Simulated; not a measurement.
# AlH4OF: molecular dynamics (part 1 of 3)

System: AlH4OF.
Method: RKS B3LYP/def2-SVP.

It belongs to a series of runs on one base structure; here: dynamics from the highest image of the converged band. Figures and captions count atoms from 1; the log counts them from 0 in places.

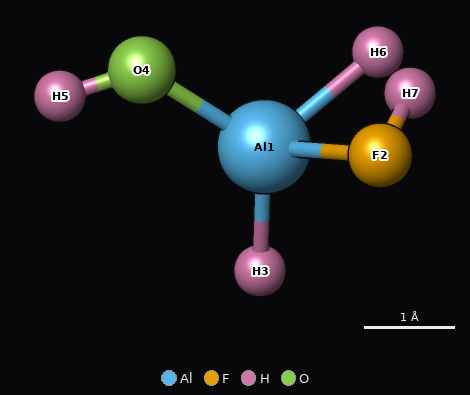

The input geometry (ball-and-stick view, seen at a tilt; atoms are numbered from 1 in the order of the input). Sticks mark near contacts. Bond lengths as drawn: Al–F 1.96 Å, Al–H 1.57 to 1.69 Å, Al–O 1.70 Å, F–H 1.05 Å and H–O 0.96 Å.

Input
```yaml
crystal:
  periodic: [false, false, false]
  atoms:
    - { symbol: Al, position_ang: [-0.11033, 0.310808, -0.039672] }
    - { symbol: F, position_ang: [0.030886, 0.156933, 1.910767] }
    - { symbol: H, position_ang: [1.229967, -0.171363, -0.708683] }
    - { symbol: O, position_ang: [-1.666453, -0.205211, -0.500266] }
    - { symbol: H, position_ang: [-1.90645, -0.911314, -1.104677] }
    - { symbol: H, position_ang: [-0.162472, 1.867371, 0.605202] }
    - { symbol: H, position_ang: [-0.063648, 1.165675, 1.647028] }
basis:
  gaussian: { orbitals: def2-SVP }
hamiltonian:
  xc: b3lyp
md:
  timestep: 0.5
  n_steps: 200
  ensemble: nve
  temperature: 100.0
  initial_velocities: maxwell_boltzmann
  seed: 9367
```

Launch command:
```bash
dft run input.yaml --threads 1 --pin off --max-ram 2048MiB --backend cpu --events-out ev --progress --plain --runs-dir out
```

What the program printed
```
Engine: dft, x86_64-unknown-linux-gnu
Functional definition: B3LYP
  parameter a0 = 0.2
  parameter ax = 0.72
  parameter ac = 0.81
  exchange = (1 - a0 - ax)*slater_x + ax*b88_x + a0*exact_x
  correlation = (1 - ac)*vwn_rpa_c + ac*lyp_c
670 factors; integrals over basis functions are off by at most 3.5e-4 eV
mean field evaluation 1: about -11416.0853 eV, gradient 5.9e1 eV
mean field evaluation 2: about -11394.0348 eV, gradient 1.2e2 eV
mean field evaluation 4: about -11421.9263 eV, gradient 8.2e0 eV
mean field evaluation 8: about -11422.0330 eV, gradient 2.1e-2 eV
mean field -11422.03296018 eV, -419.7519691545 hartree, gradient 1.7e-5 eV, S^2 0.000000; 0 other end points of the search recorded, 0 dependent functions left out
the calculation of the forces begins
reference -11422.03318557 eV, -419.7519774374 hartree; 17, 17 occupied and 49, 49 virtual orbitals, 670 factors
md step     0: t =     0.00 fs  T =   100.0 K  F+E_penalty+E_count = -11422.03296018 eV  E_kin = 0.064630 eV  conserved = -11421.96833018 eV  (22 SCF iters)
these checks for a lower state are left out or cut short: starts, cluster_reference, orbital_swaps, neighbouring_geometries, increment
670 factors; integrals over basis functions are off by at most 3.5e-4 eV
mean field evaluation 16: about -11422.0240 eV, gradient 1.2e-3 eV
mean field -11422.03191952 eV, -419.7519309111 hartree, gradient 6.0e-5 eV, S^2 0.000000; 0 other end points of the search recorded, 0 dependent functions left out
the calculation of the forces begins
reference -11422.03214484 eV, -419.7519391915 hartree; 17, 17 occupied and 49, 49 virtual orbitals, 670 factors
md step     1: t =     0.50 fs  T =    98.4 K  F+E_penalty+E_count = -11422.03191952 eV  E_kin = 0.063615 eV  conserved = -11421.96830502 eV  (25 SCF iters)
[... from here on the SCF iterations and repeated set-up lines of each step are left out, up to the last step ...]
md step     2: t =     1.00 fs  T =    94.4 K  F+E_penalty+E_count = -11422.02923655 eV  E_kin = 0.061001 eV  conserved = -11421.96823547 eV  (25 SCF iters)
md step     3: t =     1.50 fs  T =    89.5 K  F+E_penalty+E_count = -11422.02598988 eV  E_kin = 0.057832 eV  conserved = -11421.96815790 eV  (24 SCF iters)
md step     4: t =     2.00 fs  T =    85.5 K  F+E_penalty+E_count = -11422.02337159 eV  E_kin = 0.055255 eV  conserved = -11421.96811632 eV  (25 SCF iters)
md step     5: t =     2.50 fs  T =    83.4 K  F+E_penalty+E_count = -11422.02201844 eV  E_kin = 0.053885 eV  conserved = -11421.96813321 eV  (25 SCF iters)
md step     6: t =     3.00 fs  T =    82.7 K  F+E_penalty+E_count = -11422.02167215 eV  E_kin = 0.053478 eV  conserved = -11421.96819378 eV  (24 SCF iters)
md step     7: t =     3.50 fs  T =    82.2 K  F+E_penalty+E_count = -11422.02140281 eV  E_kin = 0.053146 eV  conserved = -11421.96825689 eV  (25 SCF iters)
md step     8: t =     4.00 fs  T =    80.4 K  F+E_penalty+E_count = -11422.02023048 eV  E_kin = 0.051947 eV  conserved = -11421.96828377 eV  (25 SCF iters)
md step     9: t =     4.50 fs  T =    76.5 K  F+E_penalty+E_count = -11422.01772219 eV  E_kin = 0.049462 eV  conserved = -11421.96826019 eV  (25 SCF iters)
md step    10: t =     5.00 fs  T =    71.2 K  F+E_penalty+E_count = -11422.01422245 eV  E_kin = 0.046023 eV  conserved = -11421.96819976 eV  (25 SCF iters)
md step    11: t =     5.50 fs  T =    65.8 K  F+E_penalty+E_count = -11422.01065496 eV  E_kin = 0.042523 eV  conserved = -11421.96813192 eV  (25 SCF iters)
md step    12: t =     6.00 fs  T =    61.9 K  F+E_penalty+E_count = -11422.00806953 eV  E_kin = 0.039983 eV  conserved = -11421.96808639 eV  (22 SCF iters)
md step    13: t =     6.50 fs  T =    60.5 K  F+E_penalty+E_count = -11422.00717736 eV  E_kin = 0.039097 eV  conserved = -11421.96808071 eV  (22 SCF iters)
md step    14: t =     7.00 fs  T =    61.8 K  F+E_penalty+E_count = -11422.00806869 eV  E_kin = 0.039953 eV  conserved = -11421.96811545 eV  (22 SCF iters)
md step    15: t =     7.50 fs  T =    65.0 K  F+E_penalty+E_count = -11422.01020556 eV  E_kin = 0.042032 eV  conserved = -11421.96817355 eV  (25 SCF iters)
md step    16: t =     8.00 fs  T =    68.8 K  F+E_penalty+E_count = -11422.01269365 eV  E_kin = 0.044468 eV  conserved = -11421.96822589 eV  (25 SCF iters)
md step    17: t =     8.50 fs  T =    71.9 K  F+E_penalty+E_count = -11422.01474082 eV  E_kin = 0.046498 eV  conserved = -11421.96824255 eV  (25 SCF iters)
md step    18: t =     9.00 fs  T =    74.1 K  F+E_penalty+E_count = -11422.01611886 eV  E_kin = 0.047911 eV  conserved = -11421.96820829 eV  (23 SCF iters)
md step    19: t =     9.50 fs  T =    76.2 K  F+E_penalty+E_count = -11422.01738841 eV  E_kin = 0.049254 eV  conserved = -11421.96813483 eV  (24 SCF iters)
md step    20: t =    10.00 fs  T =    79.9 K  F+E_penalty+E_count = -11422.01970698 eV  E_kin = 0.051648 eV  conserved = -11421.96805916 eV  (25 SCF iters)
md step    21: t =    10.50 fs  T =    87.0 K  F+E_penalty+E_count = -11422.02425881 eV  E_kin = 0.056236 eV  conserved = -11421.96802302 eV  (25 SCF iters)
md step    22: t =    11.00 fs  T =    98.4 K  F+E_penalty+E_count = -11422.03162292 eV  E_kin = 0.063578 eV  conserved = -11421.96804528 eV  (25 SCF iters)
md step    23: t =    11.50 fs  T =   113.5 K  F+E_penalty+E_count = -11422.04149439 eV  E_kin = 0.073387 eV  conserved = -11421.96810725 eV  (25 SCF iters)
md step    24: t =    12.00 fs  T =   131.2 K  F+E_penalty+E_count = -11422.05295839 eV  E_kin = 0.084790 eV  conserved = -11421.96816819 eV  (25 SCF iters)
md step    25: t =    12.50 fs  T =   150.0 K  F+E_penalty+E_count = -11422.06511492 eV  E_kin = 0.096923 eV  conserved = -11421.96819176 eV  (24 SCF iters)
md step    26: t =    13.00 fs  T =   169.4 K  F+E_penalty+E_count = -11422.07764324 eV  E_kin = 0.109477 eV  conserved = -11421.96816670 eV  (24 SCF iters)
md step    27: t =    13.50 fs  T =   190.1 K  F+E_penalty+E_count = -11422.09098988 eV  E_kin = 0.122881 eV  conserved = -11421.96810877 eV  (24 SCF iters)
md step    28: t =    14.00 fs  T =   213.7 K  F+E_penalty+E_count = -11422.10614305 eV  E_kin = 0.138096 eV  conserved = -11421.96804747 eV  (24 SCF iters)
md step    29: t =    14.50 fs  T =   241.6 K  F+E_penalty+E_count = -11422.12417983 eV  E_kin = 0.156169 eV  conserved = -11421.96801068 eV  (24 SCF iters)
md step    30: t =    15.00 fs  T =   275.1 K  F+E_penalty+E_count = -11422.14582879 eV  E_kin = 0.177816 eV  conserved = -11421.96801285 eV  (24 SCF iters)
md step    31: t =    15.50 fs  T =   314.4 K  F+E_penalty+E_count = -11422.17123570 eV  E_kin = 0.203186 eV  conserved = -11421.96805013 eV  (23 SCF iters)
md step    32: t =    16.00 fs  T =   358.8 K  F+E_penalty+E_count = -11422.20001621 eV  E_kin = 0.231915 eV  conserved = -11421.96810154 eV  (24 SCF iters)
md step    33: t =    16.50 fs  T =   407.6 K  F+E_penalty+E_count = -11422.23157201 eV  E_kin = 0.263434 eV  conserved = -11421.96813753 eV  (24 SCF iters)
md step    34: t =    17.00 fs  T =   460.2 K  F+E_penalty+E_count = -11422.26553371 eV  E_kin = 0.297399 eV  conserved = -11421.96813470 eV  (24 SCF iters)
md step    35: t =    17.50 fs  T =   516.8 K  F+E_penalty+E_count = -11422.30210129 eV  E_kin = 0.334009 eV  conserved = -11421.96809183 eV  (27 SCF iters)
md step    36: t =    18.00 fs  T =   578.7 K  F+E_penalty+E_count = -11422.34204166 eV  E_kin = 0.374005 eV  conserved = -11421.96803706 eV  (26 SCF iters)
md step    37: t =    18.50 fs  T =   647.1 K  F+E_penalty+E_count = -11422.38624587 eV  E_kin = 0.418230 eV  conserved = -11421.96801631 eV  (23 SCF iters)
md step    38: t =    19.00 fs  T =   722.5 K  F+E_penalty+E_count = -11422.43503483 eV  E_kin = 0.466971 eV  conserved = -11421.96806388 eV  (27 SCF iters)
md step    39: t =    19.50 fs  T =   803.8 K  F+E_penalty+E_count = -11422.48765447 eV  E_kin = 0.519479 eV  conserved = -11421.96817512 eV  (27 SCF iters)
md step    40: t =    20.00 fs  T =   888.2 K  F+E_penalty+E_count = -11422.54236210 eV  E_kin = 0.574057 eV  conserved = -11421.96830470 eV  (26 SCF iters)
md step    41: t =    20.50 fs  T =   972.8 K  F+E_penalty+E_count = -11422.59712409 eV  E_kin = 0.628729 eV  conserved = -11421.96839478 eV  (26 SCF iters)
md step    42: t =    21.00 fs  T =  1055.4 K  F+E_penalty+E_count = -11422.65050604 eV  E_kin = 0.682095 eV  conserved = -11421.96841145 eV  (26 SCF iters)
md step    43: t =    21.50 fs  T =  1135.5 K  F+E_penalty+E_count = -11422.70220873 eV  E_kin = 0.733846 eV  conserved = -11421.96836256 eV  (27 SCF iters)
md step    44: t =    22.00 fs  T =  1214.1 K  F+E_penalty+E_count = -11422.75296195 eV  E_kin = 0.784671 eV  conserved = -11421.96829131 eV  (27 SCF iters)
md step    45: t =    22.50 fs  T =  1292.9 K  F+E_penalty+E_count = -11422.80387456 eV  E_kin = 0.835623 eV  conserved = -11421.96825157 eV  (27 SCF iters)
md step    46: t =    23.00 fs  T =  1372.9 K  F+E_penalty+E_count = -11422.85560488 eV  E_kin = 0.887323 eV  conserved = -11421.96828211 eV  (26 SCF iters)
md step    47: t =    23.50 fs  T =  1453.5 K  F+E_penalty+E_count = -11422.90775913 eV  E_kin = 0.939371 eV  conserved = -11421.96838797 eV  (27 SCF iters)
md step    48: t =    24.00 fs  T =  1532.2 K  F+E_penalty+E_count = -11422.95881797 eV  E_kin = 0.990284 eV  conserved = -11421.96853363 eV  (27 SCF iters)
md step    49: t =    24.50 fs  T =  1606.1 K  F+E_penalty+E_count = -11423.00668391 eV  E_kin = 1.038028 eV  conserved = -11421.96865570 eV  (27 SCF iters)
md step    50: t =    25.00 fs  T =  1672.5 K  F+E_penalty+E_count = -11423.04963987 eV  E_kin = 1.080943 eV  conserved = -11421.96869675 eV  (26 SCF iters)
md step    51: t =    25.50 fs  T =  1730.7 K  F+E_penalty+E_count = -11423.08719667 eV  E_kin = 1.118551 eV  conserved = -11421.96864534 eV  (26 SCF iters)
md step    52: t =    26.00 fs  T =  1781.9 K  F+E_penalty+E_count = -11423.12022781 eV  E_kin = 1.151673 eV  conserved = -11421.96855454 eV  (27 SCF iters)
md step    53: t =    26.50 fs  T =  1828.3 K  F+E_penalty+E_count = -11423.15016344 eV  E_kin = 1.181657 eV  conserved = -11421.96850674 eV  (27 SCF iters)
md step    54: t =    27.00 fs  T =  1871.0 K  F+E_penalty+E_count = -11423.17775435 eV  E_kin = 1.209202 eV  conserved = -11421.96855277 eV  (27 SCF iters)
md step    55: t =    27.50 fs  T =  1908.8 K  F+E_penalty+E_count = -11423.20231882 eV  E_kin = 1.233644 eV  conserved = -11421.96867519 eV  (23 SCF iters)
md step    56: t =    28.00 fs  T =  1939.0 K  F+E_penalty+E_count = -11423.22200747 eV  E_kin = 1.253200 eV  conserved = -11421.96880796 eV  (26 SCF iters)
md step    57: t =    28.50 fs  T =  1958.7 K  F+E_penalty+E_count = -11423.23480534 eV  E_kin = 1.265919 eV  conserved = -11421.96888638 eV  (27 SCF iters)
md step    58: t =    29.00 fs  T =  1966.0 K  F+E_penalty+E_count = -11423.23953950 eV  E_kin = 1.270657 eV  conserved = -11421.96888250 eV  (27 SCF iters)
md step    59: t =    29.50 fs  T =  1961.2 K  F+E_penalty+E_count = -11423.23632636 eV  E_kin = 1.267513 eV  conserved = -11421.96881295 eV  (27 SCF iters)
md step    60: t =    30.00 fs  T =  1945.8 K  F+E_penalty+E_count = -11423.22632273 eV  E_kin = 1.257600 eV  conserved = -11421.96872287 eV  (26 SCF iters)
md step    61: t =    30.50 fs  T =  1922.3 K  F+E_penalty+E_count = -11423.21102128 eV  E_kin = 1.242361 eV  conserved = -11421.96865980 eV  (26 SCF iters)
md step    62: t =    31.00 fs  T =  1892.1 K  F+E_penalty+E_count = -11423.19150506 eV  E_kin = 1.222856 eV  conserved = -11421.96864871 eV  (24 SCF iters)
md step    63: t =    31.50 fs  T =  1855.8 K  F+E_penalty+E_count = -11423.16805579 eV  E_kin = 1.199378 eV  conserved = -11421.96867765 eV  (23 SCF iters)
md step    64: t =    32.00 fs  T =  1812.8 K  F+E_penalty+E_count = -11423.14033684 eV  E_kin = 1.171635 eV  conserved = -11421.96870233 eV  (24 SCF iters)
md step    65: t =    32.50 fs  T =  1763.0 K  F+E_penalty+E_count = -11423.10807186 eV  E_kin = 1.139400 eV  conserved = -11421.96867185 eV  (23 SCF iters)
md step    66: t =    33.00 fs  T =  1707.0 K  F+E_penalty+E_count = -11423.07181283 eV  E_kin = 1.103248 eV  conserved = -11421.96856474 eV  (23 SCF iters)
md step    67: t =    33.50 fs  T =  1647.6 K  F+E_penalty+E_count = -11423.03324676 eV  E_kin = 1.064835 eV  conserved = -11421.96841177 eV  (24 SCF iters)
md step    68: t =    34.00 fs  T =  1588.2 K  F+E_penalty+E_count = -11422.99473841 eV  E_kin = 1.026466 eV  conserved = -11421.96827201 eV  (23 SCF iters)
md step    69: t =    34.50 fs  T =  1532.2 K  F+E_penalty+E_count = -11422.95846191 eV  E_kin = 0.990281 eV  conserved = -11421.96818042 eV  (27 SCF iters)
md step    70: t =    35.00 fs  T =  1481.9 K  F+E_penalty+E_count = -11422.92587749 eV  E_kin = 0.957753 eV  conserved = -11421.96812429 eV  (27 SCF iters)
md step    71: t =    35.50 fs  T =  1438.7 K  F+E_penalty+E_count = -11422.89790104 eV  E_kin = 0.929829 eV  conserved = -11421.96807227 eV  (26 SCF iters)
md step    72: t =    36.00 fs  T =  1403.9 K  F+E_penalty+E_count = -11422.87537027 eV  E_kin = 0.907359 eV  conserved = -11421.96801096 eV  (27 SCF iters)
md step    73: t =    36.50 fs  T =  1379.1 K  F+E_penalty+E_count = -11422.85926052 eV  E_kin = 0.891308 eV  conserved = -11421.96795212 eV  (27 SCF iters)
md step    74: t =    37.00 fs  T =  1365.7 K  F+E_penalty+E_count = -11422.85053701 eV  E_kin = 0.882625 eV  conserved = -11421.96791247 eV  (24 SCF iters)
md step    75: t =    37.50 fs  T =  1364.7 K  F+E_penalty+E_count = -11422.84988991 eV  E_kin = 0.881985 eV  conserved = -11421.96790503 eV  (27 SCF iters)
md step    76: t =    38.00 fs  T =  1376.4 K  F+E_penalty+E_count = -11422.85751249 eV  E_kin = 0.889576 eV  conserved = -11421.96793639 eV  (27 SCF iters)
md step    77: t =    38.50 fs  T =  1400.2 K  F+E_penalty+E_count = -11422.87295510 eV  E_kin = 0.904944 eV  conserved = -11421.96801101 eV  (27 SCF iters)
md step    78: t =    39.00 fs  T =  1434.2 K  F+E_penalty+E_count = -11422.89507272 eV  E_kin = 0.926955 eV  conserved = -11421.96811819 eV  (27 SCF iters)
md step    79: t =    39.50 fs  T =  1476.0 K  F+E_penalty+E_count = -11422.92219855 eV  E_kin = 0.953968 eV  conserved = -11421.96823025 eV  (26 SCF iters)
md step    80: t =    40.00 fs  T =  1522.9 K  F+E_penalty+E_count = -11422.95257468 eV  E_kin = 0.984261 eV  conserved = -11421.96831413 eV  (26 SCF iters)
md step    81: t =    40.50 fs  T =  1572.8 K  F+E_penalty+E_count = -11422.98483891 eV  E_kin = 1.016480 eV  conserved = -11421.96835877 eV  (26 SCF iters)
md step    82: t =    41.00 fs  T =  1624.3 K  F+E_penalty+E_count = -11423.01815881 eV  E_kin = 1.049763 eV  conserved = -11421.96839631 eV  (27 SCF iters)
md step    83: t =    41.50 fs  T =  1676.1 K  F+E_penalty+E_count = -11423.05175285 eV  E_kin = 1.083275 eV  conserved = -11421.96847757 eV  (26 SCF iters)
md step    84: t =    42.00 fs  T =  1726.0 K  F+E_penalty+E_count = -11423.08415998 eV  E_kin = 1.115543 eV  conserved = -11421.96861678 eV  (27 SCF iters)
md step    85: t =    42.50 fs  T =  1770.6 K  F+E_penalty+E_count = -11423.11307224 eV  E_kin = 1.144312 eV  conserved = -11421.96876041 eV  (27 SCF iters)
md step    86: t =    43.00 fs  T =  1806.1 K  F+E_penalty+E_count = -11423.13614439 eV  E_kin = 1.167315 eV  conserved = -11421.96882988 eV  (26 SCF iters)
md step    87: t =    43.50 fs  T =  1831.0 K  F+E_penalty+E_count = -11423.15216114 eV  E_kin = 1.183368 eV  conserved = -11421.96879356 eV  (26 SCF iters)
md step    88: t =    44.00 fs  T =  1845.6 K  F+E_penalty+E_count = -11423.16152018 eV  E_kin = 1.192828 eV  conserved = -11421.96869240 eV  (27 SCF iters)
md step    89: t =    44.50 fs  T =  1852.2 K  F+E_penalty+E_count = -11423.16565232 eV  E_kin = 1.197053 eV  conserved = -11421.96859903 eV  (27 SCF iters)
md step    90: t =    45.00 fs  T =  1852.7 K  F+E_penalty+E_count = -11423.16594232 eV  E_kin = 1.197380 eV  conserved = -11421.96856216 eV  (27 SCF iters)
```

Timing: the B3LYP/def2-SVP dynamics run behind this (7 atoms in its input) took 2.7 min (wall time) on one thread of Intel Xeon 6975P-C (Granite Rapids), with a peak memory of 0.13 GiB. The host was shared with other jobs. The program was a development build.
